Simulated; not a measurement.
# Simulated STM of Cu(110)-(1x2)-H, longbridge site, part 2 of 3

Aim: Tersoff-Hamann images and vacuum spectra of Cu(110)-(1x2)-H, longbridge site.

Plane-wave DFT, PBE, built-in PAW (the session's first sound run).

So far. Step 2 (Relaxation): The work function of the upper face is 4.19 eV.

## Step 3: Images and spectra

This step: plane-wave DFT, PBE, built-in PAW; Tersoff-Hamann images.

In the Tersoff-Hamann model the current follows the density of the states between the Fermi level and the bias, at the tip's place. That density is a faint tail, so the mesh is dense, empty bands are added and converged tightly, and narrow windows give the spectrum.

input.yaml

```yaml
crystal:
  lattice:
    - [7.22, 0.0, 0.0]
    - [0.0, 2.5526554801, 0.0]
    - [0.0, 0.0, 22.6053109602]
  atoms:
    - { symbol: Cu, position: [0.0, 0.0, 0.3760178312] }
    - { symbol: Cu, position: [0.5, 0.0, 0.3760178312] }
    - { symbol: Cu, position: [0.25, 0.5, 0.4324792416] }
    - { symbol: Cu, position: [0.75, 0.5, 0.4324792416] }
    - { symbol: Cu, position: [0.002196805, 0.0, 0.4881192091] }
    - { symbol: Cu, position: [0.497803195, 0.0, 0.4881192091] }
    - { symbol: Cu, position: [0.25, 0.5, 0.551216927] }
    - { symbol: Cu, position: [0.75, 0.5, 0.5454451712] }
    - { symbol: Cu, position: [-0.0116504888, 0.0, 0.59968739] }
    - { symbol: Cu, position: [0.5116504888, 0.0, 0.59968739] }
    - { symbol: H, position: [0.25, 0.0, 0.6063939277] }
kpoints:
  mp_grid: { grid: [8, 24, 1] }
hamiltonian:
  xc: pbe
scf:
  occupations: { method: fermi_dirac, width: 0.05 }
  convergence: { dr2_threshold: 1.0e-09 }
  n_extra_bands: 23
efield:
  axis: 3
  dipole_correction: true
  ramp_position: 0.97
  ramp_width: 0.06
output:
  band_densities:
    - { e_range: [-0.3, 0] }
    - { e_range: [-1.0, 0] }
    - { e_range: [-2.0, 0] }
    - { e_range: [0, 0.3] }
    - { e_range: [0, 1.0] }
    - { e_range: [0, 2.0] }
    - { e_range: [-2.0, -1.8] }
    - { e_range: [-1.8, -1.6] }
    - { e_range: [-1.6, -1.4] }
    - { e_range: [-1.4, -1.2] }
    - { e_range: [-1.2, -1.0] }
    - { e_range: [-1.0, -0.8] }
    - { e_range: [-0.8, -0.6] }
    - { e_range: [-0.6, -0.4] }
    - { e_range: [-0.4, -0.2] }
    - { e_range: [-0.2, 0.0] }
    - { e_range: [0.0, 0.2] }
    - { e_range: [0.2, 0.4] }
    - { e_range: [0.4, 0.6] }
    - { e_range: [0.6, 0.8] }
    - { e_range: [0.8, 1.0] }
    - { e_range: [1.0, 1.2] }
    - { e_range: [1.2, 1.4] }
    - { e_range: [1.4, 1.6] }
    - { e_range: [1.6, 1.8] }
    - { e_range: [1.8, 2.0] }
  band_residual_tolerance: 0.0001
  dos: { projected: true, e_range: [-5, 4] }
  write_potential: true
  write_density: true
  volumetric_format: npy
basis:
  ecutwfc: "600 eV"
```

Launch:

```
> dft run input.yaml --threads 4 --pin off --max-ram 6144MiB --backend cpu --events-out ev --progress --plain --runs-dir out
```

Numbers of over 12 decimals in the logs are rounded to 6 here.

The program printed:

```text
[...]
Crystal: 11 atoms, lattice volume = 416.620 Å³
Basis set: ecut = 600 eV, 13893 PW (Γ)
Bands: 119, of which v1, the nominal top of the filled ones, is band 96 counted from 1 (95 counted from 0)
Symmetry: 4 space group operations
[...]
k-points: 65 of 192
[...]
SCF iter   1: F=—  HF=-66264.037521 eV  |F-HF|=—  |Δ(HF+E_count)|=         —  Δρ=2.87e-3  dr2=1.25e-1  ethr=1.77e-3  p=0.021 e·Å  D=8.93e-3 V/Å  ΔV_dip=-0.20 eV  dr2_dipole=1.30e-2  V_vac-E_F(+/−)=4.06/4.26 eV  ⟨swp⟩=7.5  Hψ=33114  notcnv=0  defer=531
[...]
SCF iter  13: F=-66264.039160 eV  HF=-66264.039160 eV  |F-HF|=3.93e-10  |Δ(HF+E_count)|=   1.82e-9  Δρ=2.73e-7  dr2=2.89e-10  ethr=1.00e-12  p=0.005 e·Å  D=2.38e-3 V/Å  ΔV_dip=-0.05 eV  dr2_dipole=1.28e-11  V_vac-E_F(+/−)=4.19/4.25 eV  ⟨swp⟩=5.7  Hψ=19075  notcnv=0
SCF 1 converged in 13 iterations: F = -66264.039160 eV  dr2 = 2.89e-10
[...]
WARN: The output density's exchange-correlation potential varies sharply where the density is thin. Do not read a vacuum level from v_tot or v_xc, or from such a field of the output density. On a cell that repeats whose density bears no net charge and no dipole along the vacuum's axis use v_es (v_loc + v_h of the components); under efield.dipole_correction with no amplitude use v_es + v_field, which holds any externa [...]
SCF converged after 13 iterations
Free energy (F): -66264.039160 eV
[...]
Internal energy: -66264.012889 eV  (E = F + TS)
E sigma→0 (E₀):  -66264.026025 eV
Entropy (-TS):   -0.026272 eV (-2.388 meV/atom)
Fermi energy:    1.825001 eV
Dipole field:    D = 0.002376 V/Å  (p = 0.005471 e·Å, saw-weighted, corrected)
Work function:   Φ+ = 4.1916 eV   Φ− = 4.2453 eV
[...]
--- Band table (eV; the first three rows and the last of 65) ---
  k-point 0: bands = [... 92 lower, 0.3192, 0.3386, 0.3833, 0.4396, 0.5617, 1.1880, 2.1842, 2.6609, ... 19 higher]
  k-point 1: bands = [... 92 lower, 0.3000, 0.3634, 0.4085, 0.4372, 0.6023, 1.3353, 2.2269, 2.6967, ... 19 higher]
  k-point 2: bands = [... 92 lower, 0.3025, 0.3768, 0.4823, 0.5944, 0.7291, 1.6630, 2.3535, 2.8009, ... 19 higher]
  k-point 64: bands = [... 92 lower, 1.8337, 1.9742, 2.6538, 3.2468, 3.2840, 3.3957, 4.7894, 4.8460, ... 19 higher]
--- Band densities, each state counted as filled ---
  window                                       electrons  max residual (eV)  cut levels
  e_range: [-0.3, 0]                            1.052083             2.6e-6           0
  e_range: [-1, 0]                              3.572917             2.6e-6           0
  e_range: [-2, 0]                             32.291667             2.6e-6           0
  e_range: [0, 0.3]                             0.833333             4.3e-5           0
  e_range: [0, 1]                               3.281250             5.0e-5           0
  e_range: [0, 2]                               6.864583             5.0e-5           0
  e_range: [-2, -1.8]                           9.302083             1.5e-6           0
  e_range: [-1.8, -1.6]                         8.916667             1.2e-6           0
  e_range: [-1.6, -1.4]                         7.906250             1.3e-6           0
  e_range: [-1.4, -1.2]                         1.604167             2.1e-6           0
  e_range: [-1.2, -1]                           0.989583             2.0e-6           0
  e_range: [-1, -0.8]                           0.989583             1.8e-6           0
  e_range: [-0.8, -0.6]                         0.583333             2.3e-6           0
  e_range: [-0.6, -0.4]                         0.750000             2.5e-6           0
  e_range: [-0.4, -0.2]                         0.479167             2.4e-6           0
  e_range: [-0.2, 0]                            0.770833             2.6e-6           0
  e_range: [0, 0.2]                             0.645833             4.3e-5           0
  e_range: [0.2, 0.4]                           0.447917             5.0e-5           0
  e_range: [0.4, 0.6]                           0.729167             5.0e-5           0
  e_range: [0.6, 0.8]                           0.677083             5.0e-5           0
  e_range: [0.8, 1]                             0.781250             4.9e-5           0
  e_range: [1, 1.2]                             0.645833             4.5e-5           0
  e_range: [1.2, 1.4]                           0.562500             4.5e-5           0
  e_range: [1.4, 1.6]                           0.843750             3.8e-5           0
  e_range: [1.6, 1.8]                           0.833333             4.0e-5           0
  e_range: [1.8, 2]                             0.697917             3.7e-5           0
```

The job ended after 79 s (4 threads of AMD EPYC 9B45 (Zen 5), shared host; peak memory 5.7 GiB).

Numbers from this step:

```
energy at zero smearing        : -66264.0260 eV
work function, upper face      : 4.192 eV
work function, lower face      : 4.245 eV
dipole along the normal        : 0.005471 e·Å
decay constant at -0.3 V       : 1.252 Å⁻¹
decay constant at -1 V         : 1.230 Å⁻¹
decay constant at -2 V         : 1.234 Å⁻¹
decay constant at +0.3 V       : 1.255 Å⁻¹
decay constant at +1 V         : 0.9779 Å⁻¹
decay constant at +2 V         : 0.9778 Å⁻¹
step between the vacuum levels : -0.05371 eV
```

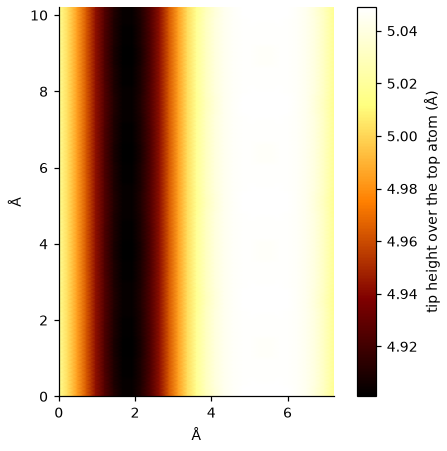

Tip height over the top atom over a1 and a2. Constant current at the density 7.025e-06 e/Å^3, sample bias +1 V. The cell is repeated, with its origin at the lower left corner.

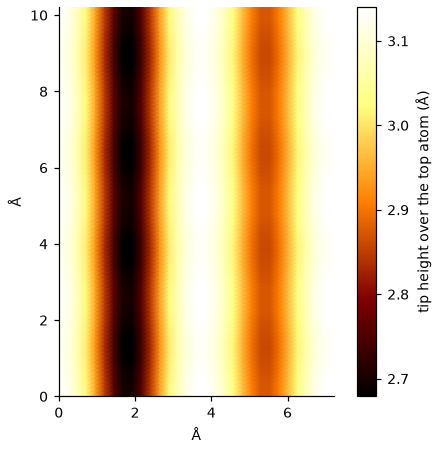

Tip height over the top atom over a1 and a2. Constant current at the density 1.064e-03 e/Å^3, sample bias +2 V. The cell is repeated, with its origin at the lower left corner.

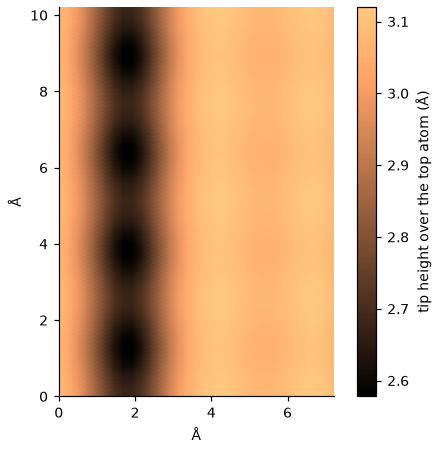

Tip height over the top atom over a1 and a2. Constant current at the density 2.118e-05 e/Å^3, sample bias -0.3 V. The cell is repeated, with its origin at the lower left corner.

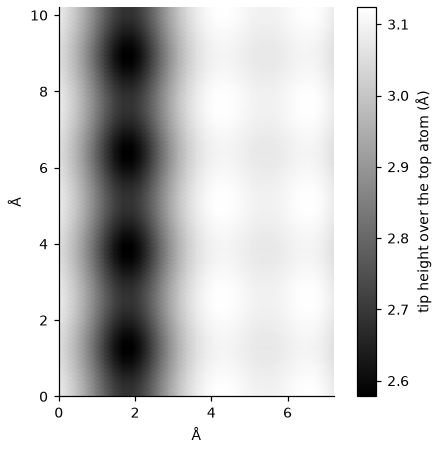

Tip height over the top atom over a1 and a2. Constant current at the density 9.014e-05 e/Å^3, sample bias -1 V. The cell is repeated, with its origin at the lower left corner.

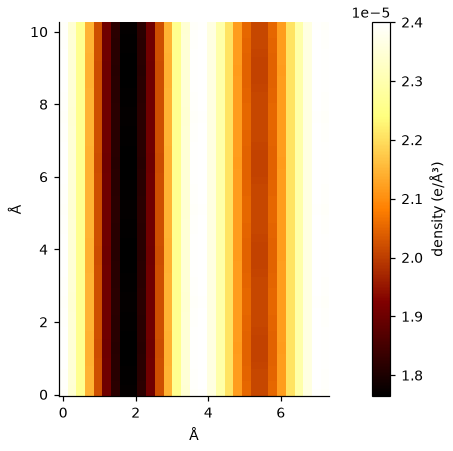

Density over a1 and a2. Constant height 5 Å over the top atom, sample bias +2 V. The cell is repeated, with its origin at the lower left corner.

Table of local density of states 4 A over the top atom by energy, zero at the Fermi level; values in e/(Å³ eV):

```
energy (eV)  mean over the cell  over H (atom 11)  over Cu (atom 9)
      -1.90              8.5e-6            8.0e-6            9.8e-6
      -1.70              3.5e-6            3.2e-6            4.4e-6
      -1.50              3.5e-6            3.7e-6            4.5e-6
      -1.30              1.5e-5            1.6e-5            1.7e-5
      -1.10              2.0e-5            9.5e-6            2.2e-5
      -0.90              1.4e-5            6.6e-6            1.6e-5
      -0.70              6.8e-6            3.6e-6            7.5e-6
      -0.50              7.5e-6            3.3e-6            8.6e-6
      -0.30              5.1e-6            2.3e-6            6.1e-6
      -0.10              6.0e-6            2.6e-6            6.7e-6
       0.10              4.9e-6            1.8e-6            5.6e-6
       0.30              1.9e-5            1.6e-5            2.0e-5
       0.50              9.4e-5            7.9e-5            9.9e-5
       0.70              7.7e-5            6.4e-5            8.1e-5
       0.90              6.1e-5            3.6e-5            7.1e-5
       1.10              9.5e-5            6.9e-5            1.1e-4
       1.30              8.7e-5            5.5e-5            1.1e-4
       1.50              1.0e-4            8.5e-5            1.2e-4
       1.70              1.5e-4            1.1e-4            1.9e-4
       1.90              9.5e-5            5.7e-5            1.3e-4
```

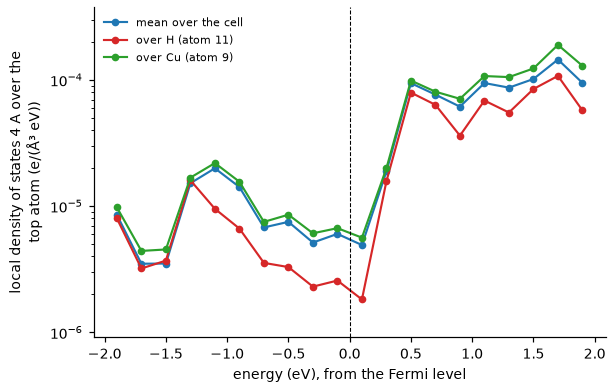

Local density of states 4 A over the top atom against energy.

States from -0.3 to 0 eV. The planar mean of the window's density by height over the top atom:

```
height over the top atom (Å)  planar mean of the window's density (e/Å³)
                        1.50                                      7.3e-4
                        1.75                                      4.1e-4
                        2.00                                      2.3e-4
                        2.25                                      1.3e-4
                        2.50                                      7.1e-5
                        2.75                                      3.9e-5
                        3.00                                      2.1e-5
                        3.25                                      1.1e-5
                        3.50                                      6.2e-6
                        3.75                                      3.3e-6
                        4.00                                      1.8e-6
                        4.25                                      9.5e-7
                        4.50                                      5.0e-7
                        4.75                                      2.7e-7
                        5.00                                      1.4e-7
                        5.25                                      7.6e-8
                        5.50                                      4.0e-8
                        5.75                                      2.1e-8
                        6.00                                      1.1e-8
                        6.25                                      6.1e-9
                        6.50                                      3.3e-9
                        6.75                                      1.8e-9
                        7.00                                     9.5e-10
```

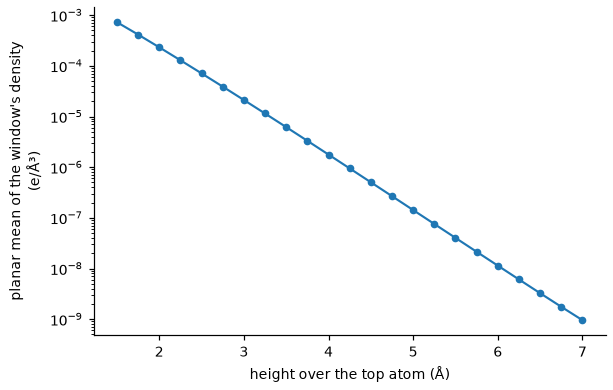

Planar mean of the window's density, plotted against height over the top atom.

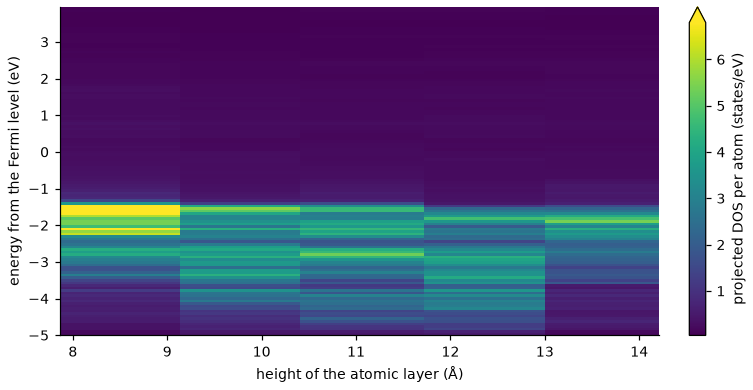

Projected DOS per atom over height of the atomic layer and energy from the Fermi level. Layers: Cu2 Cu2 Cu2 Cu2 Cu2H from below.

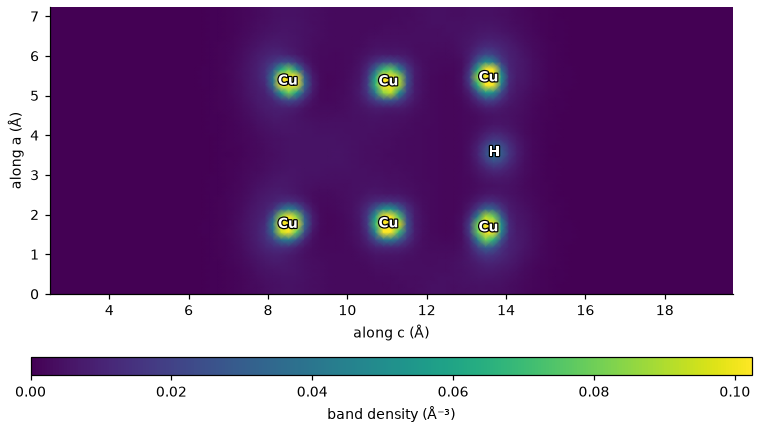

Band density in the ca plane at fractional y = 0.000, with atoms of Cu and H within 0.2 Å of it. The map starts off the cell's origin, so that atoms lie inside it. The far vacuum is left out of the map.

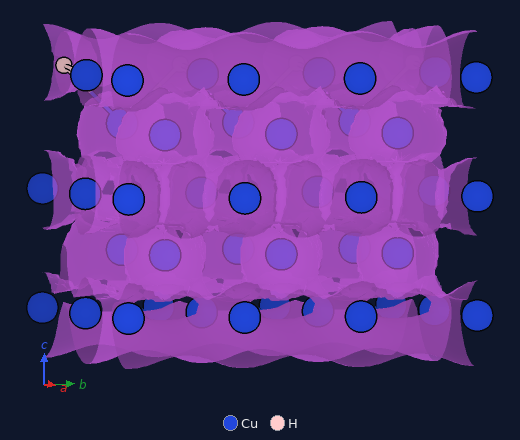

Surface of band density = 0.005 Å⁻³, which holds about 70 % of the integral of its size. 1×3×1 cells are drawn. Bonds to atoms that aren't drawn are left out.

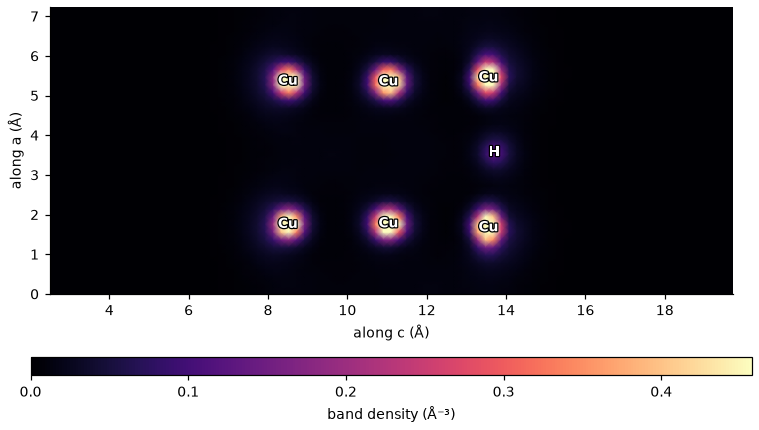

Band density in the ca plane at fractional y = 0.000, with atoms of Cu and H within 0.2 Å of it. The map starts off the cell's origin, so that atoms lie inside it. The far vacuum is left out of the map.

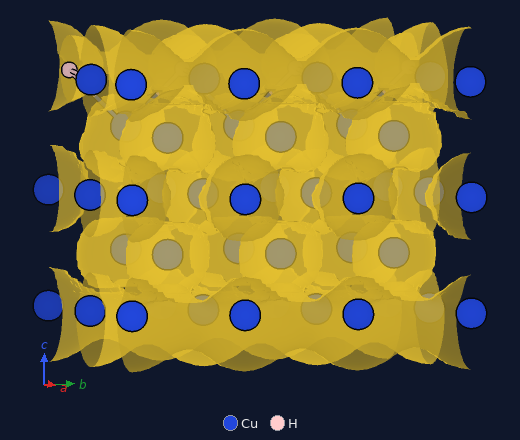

Surface of band density = 0.015 Å⁻³, which holds about 70 % of the integral of its size. 1×3×1 cells are drawn. Bonds to atoms that aren't drawn are left out.

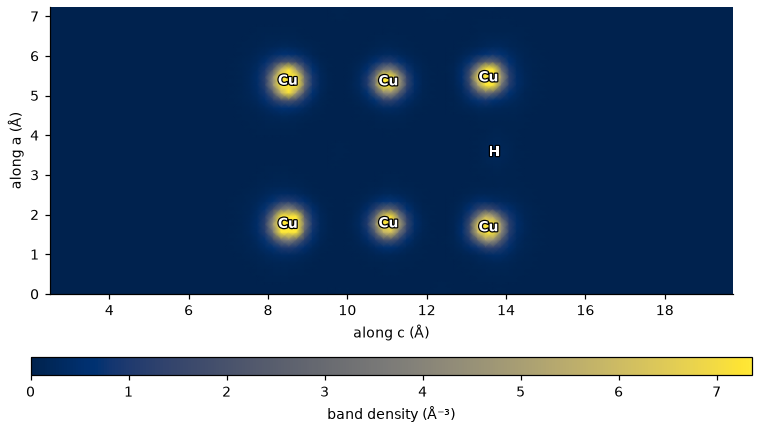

Band density in the ca plane at fractional y = 0.000, with atoms of Cu and H within 0.2 Å of it. The map starts off the cell's origin, so that atoms lie inside it. The far vacuum is left out of the map.

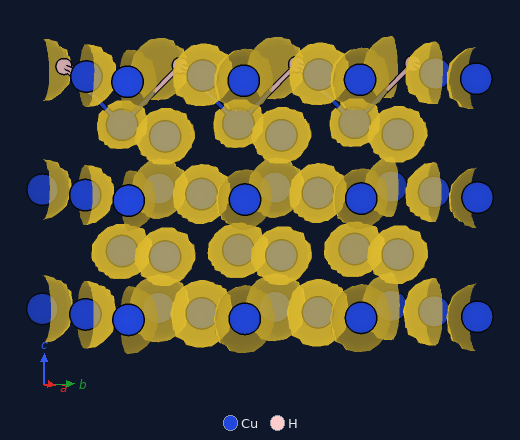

Surface of band density = 0.6 Å⁻³, which holds about 70 % of the integral of its size. 1×3×1 cells are drawn. Bonds to atoms that aren't drawn are left out.

By hand: a state at energy E under a flat barrier decays with κ = 0.512 √(barrier in eV) Å⁻¹. For the window at +0.3 V the mean barrier is 4.19 − (+0.15) = 4.04 eV, so κ = 1.03 Å⁻¹ for states at the zone centre; the fit gives 1.25 Å⁻¹. It is larger, as for states with momentum along the surface, which decay faster.

Over the biases and setpoints the corrugation runs from 0.15 to 0.59 Å.

## Step 4: Varying the input

A run with a changed input: it repeats the earlier run that gave the images with kpoints.mp_grid.grid from [8, 24, 1] to [2, 6, 1]; its output block differs too.

input.yaml, the sections that differ from step 3:

```yaml
kpoints:
  mp_grid: { grid: [2, 6, 1] }
output:
  band_densities: [{ e_range: [-1.0, 0] }, { e_range: [0, 1.0] }]
  write_potential: true
  write_density: true
  volumetric_format: npy
# crystal, hamiltonian, scf, efield, basis: as in step 3
```

The program printed:

```text
[...]
Crystal: 11 atoms, lattice volume = 416.620 Å³
Basis set: ecut = 600 eV, 13893 PW (Γ)
Bands: 119, of which v1, the nominal top of the filled ones, is band 96 counted from 1 (95 counted from 0)
Symmetry: 4 space group operations
[...]
k-points: 8 of 12
[...]
SCF iter   1: F=—  HF=-66264.011256 eV  |F-HF|=—  |Δ(HF+E_count)|=         —  Δρ=2.80e-3  dr2=1.42e-1  ethr=1.77e-3  p=0.021 e·Å  D=8.93e-3 V/Å  ΔV_dip=-0.20 eV  dr2_dipole=3.18e-2  V_vac-E_F(+/−)=3.94/4.15 eV  ⟨swp⟩=7.4  Hψ=3966  notcnv=0  defer=62
[...]
SCF iter  13: F=-66264.011543 eV  HF=-66264.011543 eV  |F-HF|=1.95e-9  |Δ(HF+E_count)|=   8.50e-9  Δρ=2.58e-7  dr2=2.18e-10  ethr=1.00e-12  p=0.002 e·Å  D=7.65e-4 V/Å  ΔV_dip=-0.02 eV  dr2_dipole=8.78e-12  V_vac-E_F(+/−)=4.09/4.11 eV  ⟨swp⟩=18.4  Hψ=4384  notcnv=0
SCF 1 converged in 13 iterations: F = -66264.011543 eV  dr2 = 2.18e-10
[...]
SCF converged after 13 iterations
Free energy (F): -66264.011543 eV
[...]
Internal energy: -66263.991165 eV  (E = F + TS)
E sigma→0 (E₀):  -66264.001354 eV
Entropy (-TS):   -0.020378 eV (-1.853 meV/atom)
Fermi energy:    1.939483 eV
Dipole field:    D = 0.000763 V/Å  (p = 0.001756 e·Å, saw-weighted, corrected)
Work function:   Φ+ = 4.0916 eV   Φ− = 4.1088 eV
[...]
--- Band table (eV; the first three rows and the last of 8) ---
  k-point 0: bands = [... 92 lower, 0.3030, 0.3103, 0.3620, 0.4205, 0.5556, 1.1837, 2.1836, 2.6577, ... 19 higher]
  k-point 1: bands = [... 92 lower, 0.3613, 0.3926, 0.7127, 1.0020, 1.1676, 2.5136, 2.8497, 3.1830, ... 19 higher]
  k-point 2: bands = [... 92 lower, 0.8204, 0.9475, 1.6570, 2.2821, 2.4466, 4.3072, 4.6496, 4.7558, ... 19 higher]
  k-point 7: bands = [... 92 lower, 1.8537, 1.9854, 2.6324, 3.2362, 3.2831, 3.4030, 4.7893, 4.8531, ... 19 higher]
--- Band densities, each state counted as filled ---
  window                                       electrons  max residual (eV)  cut levels
  e_range: [-1, 0]                              3.333333             8.0e-7           0
  e_range: [0, 1]                               4.166667             4.3e-4           0
```

It took 7.6 s on 4 threads; peak memory 2.1 GiB; 28 s of CPU time.

```
                                  quantity  this run  earlier run  difference
            work function, upper face (eV)     4.092        4.192      -0.100
             dipole along the normal (e·Å)  0.001756     0.005471     -0.0037
              decay constant at -1 V (Å⁻¹)     1.231        1.230      0.0014
corrugation at -1 V, setpoint from 3 Å (Å)    0.4694       0.5524      -0.083
              decay constant at +1 V (Å⁻¹)    0.9787       0.9779      8.2e-4
corrugation at +1 V, setpoint from 3 Å (Å)    0.4339       0.3419       0.092
```

What moves beyond 0.01 in its unit (for the dipole 0.5 % and 5e-5 e·Å, for corrugations under 0.1 Å a tenth of their size): dipole along the normal (-0.00371 e·Å), work function, upper face (-0.1 eV), corrugation at +1 V, setpoint from 3 Å (+0.0921 Å) and corrugation at -1 V, setpoint from 3 Å (-0.083 Å).

The change shows in the results, which are not taken further.

[end of part 2 of 3]

[Logs are printed without paths, hosts, clocks, repeated set-up lines and the standing remarks that a program may print on its own settings, such as how far it seeks lower states.]

[Hosts, paths, dates, database ids (printed as entryN), source tags and the programs' standing remarks are cut or masked in the printed files.]
